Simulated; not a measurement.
# Stack of 1T-PbSTe under 1T-SnS2, unshifted in a perpendicular field

Wanted: the out-of-plane response of the stack of 1T-PbSTe under 1T-SnS2, unshifted. A positive field points along +c.

Method: plane-wave DFT, PBE-D3(BJ), built-in PAW, in the first sound run; inputs show where later runs differ.

## Step 1: Set-up

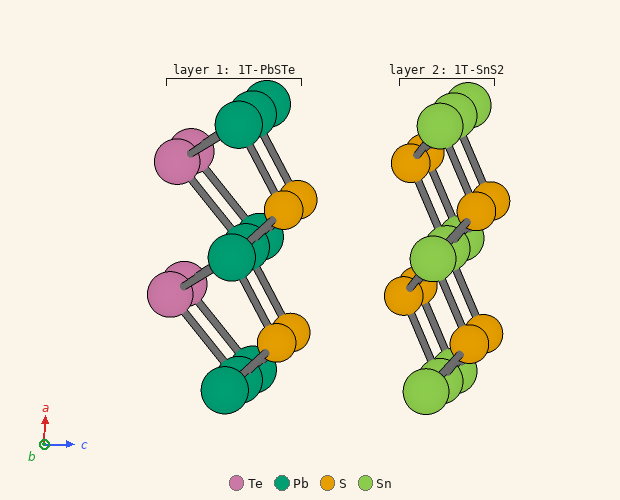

The cell as given, from the side, with the c axis across the page (tellurium pink, lead teal, sulfur orange, tin green). 2×2×1 cells are drawn. Some periodic images of atoms are drawn too.

The cell holds 6 atoms: 1 Te, 1 Pb, 3 S and 1 Sn. Its edges and angles: a = 3.673 Å, b = 3.673 Å, c = 46.248 Å, α = 90.0°, β = 90.0°, γ = 120.0°. Regions: layer 1: 1T-PbSTe, 3 atoms (1 Te, 1 Pb and 1 S); layer 2: 1T-SnS2, 3 atoms (2 S and 1 Sn). Vacuum lies along c.

## Step 2: Relaxation

The starting cell is a guess, so the in-plane lattice and the atoms are relaxed first, with the slab cut off from its images along the normal.

input.yaml

```yaml
crystal:
  lattice:
    - [3.672846, 0.0, 0.0]
    - [-1.836423, 3.1807779402, 0.0]
    - [0.0, 0.0, 46.2478983858]
  atoms:
    - { symbol: Te, position: [0.6666666667, 0.3333333333, 0.4173162603] }
    - { symbol: Pb, position: [0.0, 0.0, 0.4543625355] }
    - { symbol: S, position: [0.3333333333, 0.6666666667, 0.4785672931] }
    - { symbol: S, position: [0.6666666667, 0.3333333333, 0.5434351056] }
    - { symbol: Sn, position: [0.0, 0.0, 0.5630594227] }
    - { symbol: S, position: [0.3333333333, 0.6666666667, 0.5826837397] }
  periodic: [true, true, false]
kpoints:
  mp_grid: { grid: [12, 12, 1] }
hamiltonian:
  xc: pbe
  dispersion: d3bj
scf:
  occupations: { method: fermi_dirac, width: 0.05 }
  convergence: { dr2_threshold: 1.0e-09 }
relax:
  f_tol: 0.004
  max_steps: 90
  cell: {}
output:
  write_potential: true
  write_density: true
  volumetric_format: npy
```

On the command line:

```bash
$ dft run input.yaml --threads 4 --pin off --max-ram 6144MiB --backend cpu --events-out ev --progress --plain --runs-dir out
```

Numbers of over 12 decimals in the logs are rounded to 6 here.

Log:

```text
Warning: relax.cell: scf.convergence.dr2_threshold = 1e-9 eV is looser than the 1.92648335714e-10 eV advised for a relaxation that steers and ends on the stress (1e-10 eV for each atom of the cell: 6, times the square of relax.cell.stress_2d_tol = 0.05 N/m over 17.6 Å (the atoms' height at the walk's start and 5 Å past either face), 2.833e-2 GPa, over a crystal's default 0.05). What an SCF threshold leaves in a stress goes as its square root, and in the free energy as the threshold itself, and one threshold admits the most on a small cell: [figures from the program's tests cut] Set scf.convergence.dr2_threshold to 1.92648335714e-10 eV or tighter. [rest of the remark cut]
Engine: dft, x86_64-unknown-linux-gnu
Pseudopotentials: kind: paw
Pseudopotential: Te, paw, valence charge 16, recommended cutoff 420 eV (normal), Te.paw
Pseudopotential: Pb, paw, valence charge 14, recommended cutoff 420 eV (normal), Pb.paw
Pseudopotential: S, paw, valence charge 6, recommended cutoff 420 eV (normal), S.paw
Pseudopotential: Sn, paw, valence charge 14, recommended cutoff 420 eV (normal), Sn.paw
Functional definition: PBE
  parameter kappa = 0.804
  parameter beta = 0.066725
  exchange = pbe_x(kappa = kappa, mu = beta*pi^2/3)
  correlation = pbe_c(beta = beta)
Crystal: 6 atoms, lattice volume = 540.291 Å³
Basis set: ecut = 420 eV, 10559 PW (Γ), exchange–correlation on 50×50×640 points (8 copies of the dense FFT grid, shifted against one another)
Bands: 38, of which v1, the nominal top of the filled ones, is band 31 counted from 1 (30 counted from 0)
Symmetry: 6 space group operations
Space group: P3m1 (ITA 156), of the structure as read, at distance tolerance 8.1e-5 Å
k-points: 19 of 144 (time reversal used)
Non-local potential: Te, projectors of the file, l = 0: 2, l = 1: 2, l = 2: 2, l = 3: 2
Non-local potential: Pb, projectors of the file, l = 0: 2, l = 1: 2, l = 2: 2, l = 3: 2
Non-local potential: S, projectors of the file, l = 0: 2, l = 1: 2, l = 2: 2
Non-local potential: Sn, projectors of the file, l = 0: 2, l = 1: 2, l = 2: 2, l = 3: 2
PAW form: soft (Blöchl's): semilocal exchange-correlation on the pseudo side does not see the compensation charge
PAW one-centre angular grid: Te, 590 points (default); XC on 64 Gauss nodes
PAW one-centre angular grid: Pb, 590 points (default); XC on 64 Gauss nodes
PAW one-centre angular grid: S, 110 points (default); XC on 64 Gauss nodes
PAW one-centre angular grid: Sn, 590 points (default); XC on 64 Gauss nodes
Initial density: superposition of atomic densities (neutral atoms: chi_scale 0, normalization atom), corrected by the library's trained network
Initial wavefunctions: pseudopotential atomic-orbital guess
Functional: x = pbe(κ = 0.804, μ = 0.219515), c = pbe(β = 0.066725)
SCF iter   1: F=—  HF=-27613.050805 eV  |F-HF|=—  |Δ(HF+E_count)|=         —  Δρ=1.88e-3  dr2=8.19e-2  ethr=1.77e-3  ⟨swp⟩=22.4  Hψ=6861  notcnv=0  defer=12
preconditioner: auto → LDOS  [metal: Δε(μ)=0.121 eV  Ē_g=15.479 eV  σ=0.050 eV  W_gap=0.46  n_scr=26 (ndim 8)  ℏωp=11.5 eV  f_vac=0.748  D(μ)=1.28/eV (n_scr^D=8)  β→1.0]
SCF iter   2: F=—  HF=-27613.059936 eV  |F-HF|=—  |Δ(HF+E_count)|=   9.13e-3  Δρ=1.89e-3  dr2=8.95e-2  ethr=1.32e-4  ⟨swp⟩=5.6  Hψ=2219  notcnv=0  defer=31
SCF iter   3: F=—  HF=-27613.052622 eV  |F-HF|=—  |Δ(HF+E_count)|=   7.31e-3  Δρ=1.16e-3  dr2=6.41e-2  ethr=1.32e-4  ⟨swp⟩=5.5  Hψ=1648  notcnv=0  defer=32
SCF iter   4: F=—  HF=-27613.042559 eV  |F-HF|=—  |Δ(HF+E_count)|=   1.01e-2  Δρ=3.43e-4  dr2=2.28e-3  ethr=1.03e-4  ⟨swp⟩=4.2  Hψ=1406  notcnv=0  defer=31
SCF iter   5: F=—  HF=-27613.041853 eV  |F-HF|=—  |Δ(HF+E_count)|=   7.07e-4  Δρ=9.17e-5  dr2=1.79e-4  ethr=3.68e-6  ⟨swp⟩=3.3  Hψ=1469  notcnv=0  defer=31
SCF iter   6: F=—  HF=-27613.041846 eV  |F-HF|=—  |Δ(HF+E_count)|=   6.61e-6  Δρ=2.44e-5  dr2=4.83e-6  ethr=2.89e-7  ⟨swp⟩=3.5  Hψ=1534  notcnv=0  defer=31
SCF iter   7: F=—  HF=-27613.041963 eV  |F-HF|=—  |Δ(HF+E_count)|=   1.17e-4  Δρ=1.11e-5  dr2=1.07e-6  ethr=7.79e-9  ⟨swp⟩=3.2  Hψ=1601  notcnv=0  defer=31
SCF iter   8: F=—  HF=-27613.041963 eV  |F-HF|=—  |Δ(HF+E_count)|=   6.87e-8  Δρ=3.66e-6  dr2=6.85e-8  ethr=1.73e-9  ⟨swp⟩=2.9  Hψ=1521  notcnv=0  defer=31
SCF iter   9: F=—  HF=-27613.041963 eV  |F-HF|=—  |Δ(HF+E_count)|=   2.12e-7  Δρ=1.41e-6  dr2=1.27e-8  ethr=1.11e-10  ⟨swp⟩=3.3  Hψ=1613  notcnv=0  defer=31
SCF iter  10: F=—  HF=-27613.041963 eV  |F-HF|=—  |Δ(HF+E_count)|=   9.86e-9  Δρ=4.56e-7  dr2=1.38e-9  ethr=2.04e-11  ⟨swp⟩=2.9  Hψ=1593  notcnv=0  defer=31
SCF iter  11: F=-27613.041963 eV  HF=-27613.041963 eV  |F-HF|=1.91e-9  |Δ(HF+E_count)|=   7.08e-9  Δρ=1.55e-7  dr2=1.47e-10  ethr=1.61e-12  ⟨swp⟩=13.2  Hψ=6136  notcnv=0
SCF 1 converged in 11 iterations: F = -27613.041963 eV  dr2 = 1.47e-10
  greatest PAW one-centre occupation: 0.998 electrons in one spin orbital (limit 2), on the Te atom at site 0 (counted from 0), in its partial waves of l = 2
relax step   1: F+E_penalty+E_count = -27613.04196344 eV  Δ(F+E_penalty+E_count) = +0.000e0 eV  max|allowed force component| = 6.510e0 eV/Å  Δτ_max = 0.0000 Å  P = +47.495 N/m  Ω = 540.291 Å³  fix = [c, alpha, beta]  reactions: c +0.000 N/m  (11 SCF iters, accepted)
Crystal: 6 atoms, lattice volume = 557.556 Å³
Basis set: ecut = 420 eV, 10955 PW (Γ), exchange–correlation on 50×50×640 points (8 copies of the dense FFT grid, shifted against one another)
Initial density: handed on by an earlier stage of this run
Initial wavefunctions: those handed on with the density
iter 1 solved again at ethr=4.11e-4 eV; its pass at ethr=3.10e-3 eV (dr2=2.55e-1 eV) is discarded
SCF iter   1: F=—  HF=-27617.105235 eV  |F-HF|=—  |Δ(HF+E_count)|=         —  Δρ=5.40e-3  dr2=2.53e-1  ethr=4.11e-4  ⟨swp⟩=3.4  Hψ=6093  notcnv=0
preconditioner: auto → LDOS  [metal: Δε(μ)=0.109 eV  Ē_g=12.357 eV  σ=0.050 eV  W_gap=0.49  n_scr=26 (ndim 8)  ℏωp=10.2 eV  f_vac=0.741  D(μ)=1.49/eV (n_scr^D=10)  β→1.0]
SCF iter   2: F=—  HF=-27617.164895 eV  |F-HF|=—  |Δ(HF+E_count)|=   5.97e-2  Δρ=4.56e-3  dr2=4.02e-1  ethr=4.08e-4  ⟨swp⟩=6.3  Hψ=2089  notcnv=0  defer=6
SCF iter   3: F=—  HF=-27617.048235 eV  |F-HF|=—  |Δ(HF+E_count)|=   1.17e-1  Δρ=1.03e-3  dr2=1.59e-2  ethr=4.08e-4  ⟨swp⟩=4.1  Hψ=1508  notcnv=0  defer=22
SCF iter   4: F=—  HF=-27617.048648 eV  |F-HF|=—  |Δ(HF+E_count)|=   4.13e-4  Δρ=7.09e-4  dr2=1.75e-2  ethr=2.57e-5  ⟨swp⟩=4.3  Hψ=1795  notcnv=0  defer=23
SCF iter   5: F=—  HF=-27617.046254 eV  |F-HF|=—  |Δ(HF+E_count)|=   2.39e-3  Δρ=1.48e-4  dr2=3.43e-4  ethr=2.57e-5  ⟨swp⟩=2.8  Hψ=1053  notcnv=0  defer=22
[...]
relax step   5: F+E_penalty+E_count = -27619.26955624 eV  Δ(F+E_penalty+E_count) = -1.407e-1 eV  max|allowed force component| = 5.401e-1 eV/Å  Δτ_max = 0.1944 Å  P = +0.109 N/m  Ω = 568.201 Å³  energy of the carried Pulay correction = -2.778e-3 eV  fix = [c, alpha, beta]  reactions: c +0.000 N/m  (11 SCF iters, accepted)
relax step   6: F+E_penalty+E_count = -27619.34195637 eV  Δ(F+E_penalty+E_count) = -7.240e-2 eV  max|allowed force component| = 2.823e-1 eV/Å  Δτ_max = 0.2000 Å  P = -0.962 N/m  Ω = 566.830 Å³  energy of the carried Pulay correction = -2.645e-3 eV  fix = [c, alpha, beta]  reactions: c -0.000 N/m  (11 SCF iters, accepted)
relax step   7: F+E_penalty+E_count = -27619.38399609 eV  Δ(F+E_penalty+E_count) = -4.204e-2 eV  max|allowed force component| = 6.835e-2 eV/Å  Δτ_max = 0.2000 Å  P = -0.768 N/m  Ω = 557.953 Å³  energy of the carried Pulay correction = -1.774e-3 eV  fix = [c, alpha, beta]  reactions: c -0.000 N/m  (12 SCF iters, accepted)
relax step   8: F+E_penalty+E_count = -27619.38788733 eV  Δ(F+E_penalty+E_count) = -3.891e-3 eV  max|allowed force component| = 1.183e-1 eV/Å  Δτ_max = 0.0501 Å  P = -0.614 N/m  Ω = 554.731 Å³  energy of the carried Pulay correction = -1.455e-3 eV  fix = [c, alpha, beta]  reactions: c -0.000 N/m  (10 SCF iters, accepted)
relax step   9: F+E_penalty+E_count = -27619.39015328 eV  Δ(F+E_penalty+E_count) = -2.266e-3 eV  max|allowed force component| = 5.446e-2 eV/Å  Δτ_max = 0.0601 Å  P = -0.041 N/m  Ω = 551.237 Å³  energy of the carried Pulay correction = -1.106e-3 eV  fix = [c, alpha, beta]  reactions: c -0.000 N/m  (11 SCF iters, accepted)
relax step  10: F+E_penalty+E_count = -27619.39089450 eV  Δ(F+E_penalty+E_count) = -7.412e-4 eV  max|allowed force component| = 1.978e-2 eV/Å  Δτ_max = 0.0216 Å  P = -0.006 N/m  Ω = 550.302 Å³  energy of the carried Pulay correction = -1.013e-3 eV  fix = [c, alpha, beta]  reactions: c -0.000 N/m  (10 SCF iters, accepted)
relax step  11: F+E_penalty+E_count = -27619.39095292 eV  Δ(F+E_penalty+E_count) = -5.843e-5 eV  max|allowed force component| = 3.869e-3 eV/Å  Δτ_max = 0.0084 Å  P = +0.012 N/m  Ω = 550.482 Å³  energy of the carried Pulay correction = -1.031e-3 eV  fix = [c, alpha, beta]  reactions: c +0.000 N/m  (9 SCF iters, accepted)
Initial wavefunctions: pseudopotential atomic-orbital guess (no wavefunctions were taken with the density)
iter 1 solved again at ethr=6.16e-7 eV; its pass at ethr=3.10e-3 eV (dr2=3.82e-4 eV) is discarded
SCF iter   1: F=—  HF=-27619.389851 eV  |F-HF|=—  |Δ(HF+E_count)|=         —  Δρ=5.23e-5  dr2=4.26e-7  ethr=6.16e-7  ⟨swp⟩=5.3  Hψ=8090  notcnv=0
eigensolver tolerance schedule: the retry pair's looser diagonalisation over-reported the residual by 896.17 of it (diagonalisation noise at 0.22 of the residual, at the tolerance the schedule requests for it); recorded, not acted on — ethr = c·dr2/N_el stays at c = 1.0e-1
preconditioner: auto → LDOS  [insulator: Δε(μ)=0.158 eV  Ē_g=11.378 eV  σ=0.050 eV  W_gap=0.64  n_scr=26 (ndim 8)  ℏωp=10.3 eV  f_vac=0.704  D(μ)=2.23/eV (n_scr^D=12)  ε∞_Penn≈1.8  β→1.0]
SCF iter   2: F=—  HF=-27619.391471 eV  |F-HF|=—  |Δ(HF+E_count)|=   1.62e-3  Δρ=3.67e-6  dr2=9.86e-8  ethr=6.87e-10  ⟨swp⟩=4.9  Hψ=2320  notcnv=0
SCF iter   3: F=—  HF=-27619.391468 eV  |F-HF|=—  |Δ(HF+E_count)|=   3.42e-6  Δρ=2.33e-6  dr2=1.78e-7  ethr=1.59e-10  ⟨swp⟩=3.4  Hψ=1591  notcnv=0
SCF iter   4: F=—  HF=-27619.391471 eV  |F-HF|=—  |Δ(HF+E_count)|=   3.35e-6  Δρ=1.04e-6  dr2=1.33e-8  ethr=1.59e-10  ⟨swp⟩=2.3  Hψ=953  notcnv=0
SCF iter   5: F=—  HF=-27619.391471 eV  |F-HF|=—  |Δ(HF+E_count)|=   2.59e-8  Δρ=3.90e-7  dr2=1.02e-9  ethr=2.15e-11  ⟨swp⟩=3.6  Hψ=1542  notcnv=0
SCF iter   6: F=-27619.391471 eV  HF=-27619.391471 eV  |F-HF|=3.12e-9  |Δ(HF+E_count)|=  4.58e-10  Δρ=1.19e-7  dr2=2.39e-10  ethr=1.61e-12  ⟨swp⟩=16.4  Hψ=6159  notcnv=0
SCF 12 converged in 6 iterations: F = -27619.391471 eV  dr2 = 2.39e-10
relax step  12: F+E_penalty+E_count = -27619.39147125 eV  Δ(F+E_penalty+E_count) = -5.183e-4 eV  max|allowed force component| = 3.645e-3 eV/Å  Δτ_max = 0.0000 Å  P = -0.025 N/m  Ω = 550.482 Å³  fix = [c, alpha, beta]  reactions: c -0.000 N/m  stress off target by 2.48e-2 N/m on what of the cell is left free  SCF on the basis re-selected at this cell (its energy is not comparable with the rows above)  (6 SCF iters)
basis re-selected at this cell: Δ(F+E_penalty+E_count) = -5.183e-4 eV, ΔP = -0.037 N/m vs the last step (what re-selecting the basis moved, of the pressure what is left beyond the Pulay correction that the steps carried, after the strain that the cell walked since its last selection, with what the two solves' SCF thresholds leave and, on support functions, any second-order correction that the steps lacked; it is no m [...]
SCF converged after 6 iterations
Free energy (F): -27619.391471 eV
Harris-Foulkes:  -27619.391471 eV  (|F-HF|=3.12e-9)
Internal energy: -27619.372027 eV  (E = F + TS)
E sigma→0 (E₀):  -27619.381749 eV
Entropy (-TS):   -0.019444 eV (-3.241 meV/atom)
Fermi energy:    -5.511454 eV
--- Per-component energies (eV) ---
  E_band       = -1261.112994
  E_kinetic    = 974.610103
  E_local      = -221392.344709  (includes V_loc(G=0)·N_el)
  E_nonlocal   = 96.054123
  E_hartree    = 110373.356322
  E_xc         = -1014.976121
  E_vxc        = -590.215010  (∫ρ·V_xc dr)
  E_paw        = -21012.306173  (= ΣΔE_a)
  E_vpaw       = -1095.931819  (= ΣTr[D̂ρ^β])
  E_aug_tail   = -0.000132  (compensation charges beyond the density's cutoff)
  E_ewald      = 104358.038892
  E_disp       = -1.804332  (pairwise vdW)
  E_smearing   = -0.019444  (= −TS)
  E_closure    = -0.000000  (closes the sum)
  Σ components = -27619.391471   (vs F -27619.391471, Δ=0.00e0)
--- Forces (eV/Å), atoms counted from 1 ---
  atom   1  Te     0.00000000     0.00000000     0.00029602
  atom   2  Pb     0.00000000    -0.00000000     0.00074426
  atom   3  S     -0.00000000     0.00000000     0.00015335
  atom   4  S      0.00000000     0.00000000    -0.00364549
  atom   5  Sn     0.00000000     0.00000000     0.00163793
  atom   6  S      0.00000000    -0.00000000     0.00081315
  max |Σ_I F_I| component: 7.73e-7 eV/Å
--- 2D stress c σ (N/m, compression-positive) ---
       -0.024782      -0.000000       0.000000
       -0.000000      -0.024782       0.000000
        0.000000       0.000000      -0.000000
  P = ½ c Tr σ = -0.0248 N/m
--- Band table (eV; the first three rows and the last of 19) ---
  k-point 0: bands = [... 27 lower, -6.3107, -6.3107, -5.3257, -3.9772, -3.9772, -3.9114, -2.7303, -2.0389, ... 3 higher]
  k-point 1: bands = [... 27 lower, -6.5300, -6.3718, -5.1987, -4.4944, -4.1059, -3.7443, -2.3462, -1.7806, ... 3 higher]
  k-point 2: bands = [... 27 lower, -6.6485, -6.4581, -5.9136, -4.9015, -4.4170, -3.6432, -1.9310, -1.7505, ... 3 higher]
  k-point 18: bands = [... 27 lower, -7.7306, -7.1810, -6.9075, -6.4287, -6.2941, -3.8188, -2.5468, -2.3351, ... 3 higher]
  the weakly bound empty levels are not read free of the cell's end (no_gap_told)
--- Relaxed structure (11 steps of the walk, 11 accepted, 1 SCFs on fresh bases) ---
  F+E_penalty+E_count = -27619.39147125 eV   max|allowed force component| = 3.645e-3 eV/Å   (the final SCF, on the basis selected at the relaxed cell)
  cell:  # Å, volume = 550.4821 Å³
    - [3.707322, 0.0, 0]
    - [-1.853661, 3.210635, 0]
    - [0, 0, 46.2478983858]
  atoms:
    - { symbol: Te, position: [0.666667, 0.333333, 0.392543] }
    - { symbol: Pb, position: [-5.928466331198054e-18, 0, 0.448001] }
    - { symbol: S, position: [0.333333, 0.666667, 0.482039] }
    - { symbol: S, position: [0.666667, 0.333333, 0.540497] }
    - { symbol: Sn, position: [8.589882355755587e-18, 0, 0.572276] }
    - { symbol: S, position: [0.333333, 0.666667, 0.604067] }
```

The job ended after 1.8 min (4 threads of Intel Xeon Platinum 8488C (Sapphire Rapids), shared host; peak memory 1.2 GiB; 6.8 min of CPU time).

Relaxation path:

```csv
step,energy less that of the first step (eV),largest force component (eV/Å),volume (Å³)
1,0.0000,6.5100,540.29
2,-4.0043,3.9517,557.56
3,-5.5550,1.8727,563.61
4,-6.0869,0.8805,565.83
5,-6.2276,0.5401,568.20
6,-6.3000,0.2823,566.83
7,-6.3420,0.0684,557.95
8,-6.3459,0.1183,554.73
9,-6.3482,0.0545,551.24
10,-6.3489,0.0198,550.30
11,-6.3490,0.0039,550.48
12*,-6.3495,0.0036,550.48
```

Relaxation steps marked * repeat the geometry before them on a plane-wave basis chosen anew for their cell, so energy and pressure can jump there.

Forces are held to the 6 operations that the run works with; a distortion that breaks them can't arise in this run.

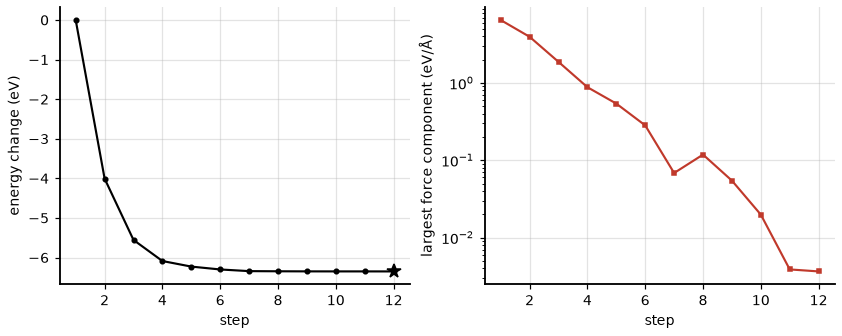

Energy and largest force along the relaxation. Stars mark steps on a basis chosen anew.

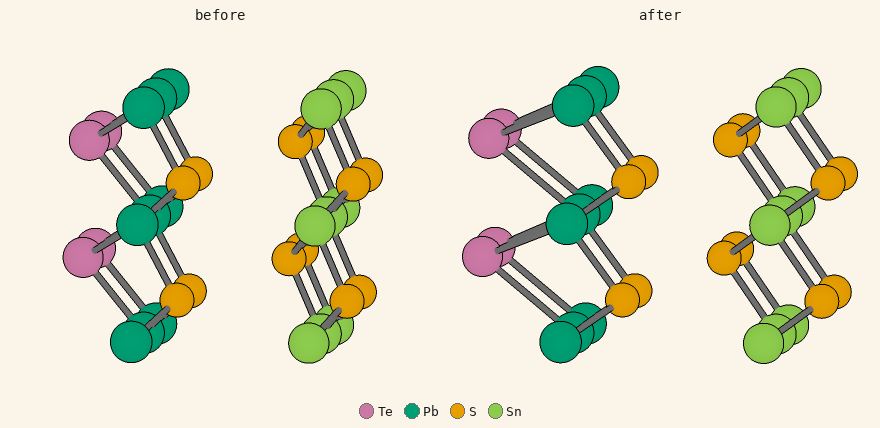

The structure before and after the relaxation, drawn at the same scale.

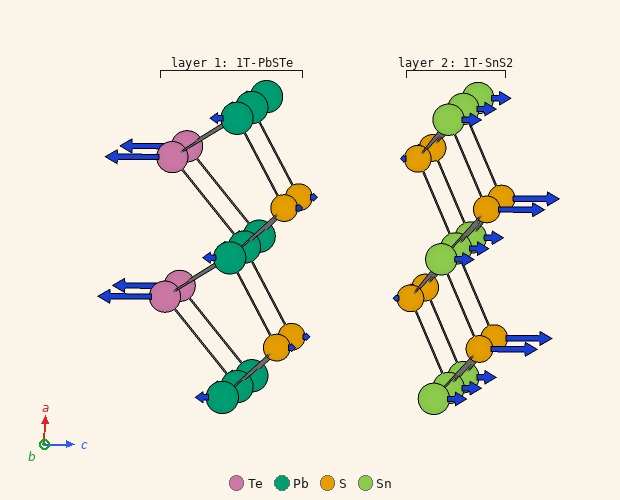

Displacements in the relaxation, exaggerated, measured against the changing cell; the longest in the cell stands for 1.15 Å. 2×2×1 cells are drawn. Some periodic images of atoms are drawn too.

```csv
cell as run,before,after,change
a (Å),3.673,3.707,+0.9 %
b (Å),3.673,3.707,+0.9 %
```

The atoms that moved most (Å, along periodic axes as changes of fractional coordinates times the final cell, across vacuum about the mean position):

```csv
atom,dx,dy,dz,length
Te1,0.000,0.000,-1.146,1.146
S6,0.000,0.000,0.989,0.989
Sn5,0.000,0.000,0.426,0.426
Pb2,0.000,0.000,-0.294,0.294
S3,0.000,0.000,0.161,0.161
S4,0.000,0.000,-0.136,0.136
```

The relaxed structure:

```xyz
6
Lattice="3.7073 0.0000 0.0000 -1.8537 3.2106 0.0000 0.0000 0.0000 46.2479" Properties=species:S:1:pos:R:3
Te    1.8537    1.0702   18.1543
Pb    0.0000    0.0000   20.7191
S     0.0000    2.1404   22.2933
S     1.8537    1.0702   24.9969
Sn    0.0000    0.0000   26.4666
S     0.0000    2.1404   27.9368
```

Numbers from this step:

| Quantity | Value |
| --- | --- |
| energy at zero smearing | -27619.3817 eV |

The lattice constant a goes from 3.673 to 3.707 Å.

[end of part 1 of 4]

[Logs are printed without paths, hosts, clocks, repeated set-up lines and the standing remarks that a program may print on its own settings, such as how far it seeks lower states.]

[Hosts, paths, dates, database ids (printed as entryN), source tags and the programs' standing remarks are cut or masked in the printed files.]

[Maps of the electrostatic potential energy from the program leave out the sawtooth potential of an applied field or a dipole correction, so their vacuum need not be flat; planar profiles and work functions include it.]
